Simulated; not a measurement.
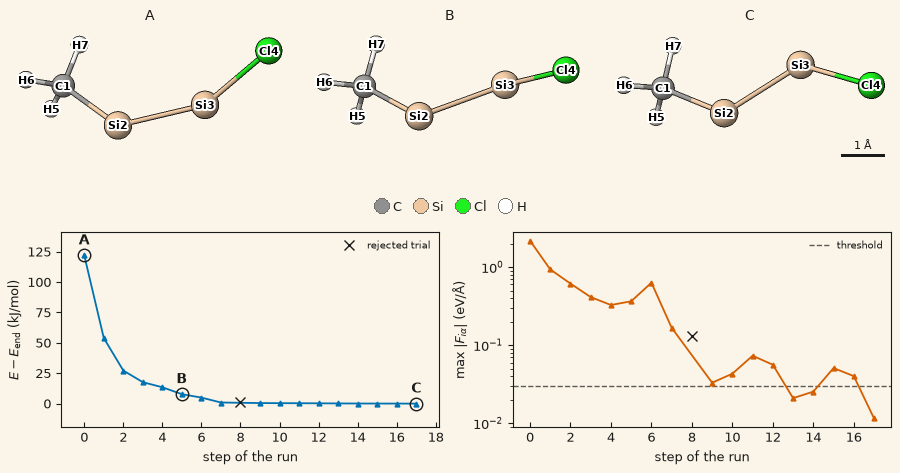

Frames of a relaxation of CH3ClSi2, marked on the history of the run. Style: ball-and-stick. Shown at a tilt.



Computed with RKS PBE-D4/def2-SVP. Set-up: force threshold 0.03 eV/Å; at most 250 steps.

Describe the path.

The atom that moves furthest after the best rigid fit is Si3 (0.98 Å). Largest moves by element: Si 0.98 Å, Cl 0.83 Å, H 0.23 Å, C 0.06 Å. Near-neighbour distances that change, for instance: Si2–Si3 2.206 → 2.159 Å, C1–Si2 1.864 → 1.910 Å, Si3–Cl4 2.130 → 2.085 Å, C1–H5 1.092 → 1.109 Å. Among the angles between lasting bonds that change: Si2–Si3–Cl4 153.8° → 127.6°, C1–Si2–Si3 132.8° → 122.2°. Among other motions, groups turn about Si2–Si3 by about 135°. After 16 accepted moves (17 points after the start) the energy has fallen by 121.9 kJ/mol. The largest force component goes from 2.2 to 0.012 eV/Å. The line search rejected the trial step at point 8 of the run, counted from 0. The forces were under the threshold at step 13 (counted from 0), but the run went on from there. From step 0 to 5: Si3 moves most (0.70 Å), energy −114.2 kJ/mol. From step 5 to 17: Si3 moves most (0.52 Å), energy −7.77 kJ/mol.

```csv
step,"E − E(0), kJ/mol","largest force component, eV/Å",note
0,0.00,2.1879,
1,-68.02,0.9368,
2,-94.74,0.6163,
3,-104.30,0.4139,
4,-108.49,0.3276,
5,-114.18,0.3658,
6,-117.00,0.6323,
7,-121.03,0.1674,
8,-121.02,0.1328,rejected
9,-121.49,0.0331,
10,-121.57,0.0432,
11,-121.62,0.0734,
12,-121.69,0.0563,
13,-121.79,0.0210,
14,-121.85,0.0255,
15,-121.88,0.0510,
16,-121.91,0.0402,
17,-121.95,0.0115,
```

Run time: the run behind this (7 atoms in its input) took 19 s of wall time on 2 threads of AMD EPYC 7B13. Command: `dft run in.yaml --threads 2 --pin off --events-out ev --progress --plain --max-ram 4352MiB`. The host was shared, so the time is rough. The program was a development build.
